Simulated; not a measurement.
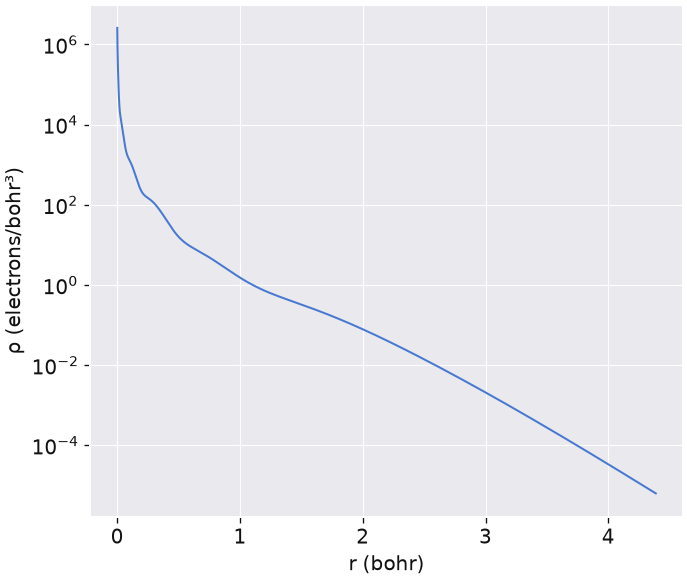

The U⁶⁺ ion; electrons: [Rn]. Level of theory: scalar-relativistic Kohn-Sham, PBE, spin-polarised, spherical densities, finite nucleus. Computed with the in-house radial solver.

The plot shows the electron density ρ(r) on a logarithmic scale.

Question: Describe it and give its main numbers.

Answer: The density falls from 2.6×10⁶ electrons/bohr³ at the inner end (r = 0.00055 bohr) to 0.001 at r = 3.19 bohr, a common measure of the size of an atom or ion. The steps in the slope mark the shells; the radial density has its minima at 0.017, 0.075 and 0.21 bohr.

Run time: the run behind this took 0.32 s (wall time) on one thread (processor not recorded).
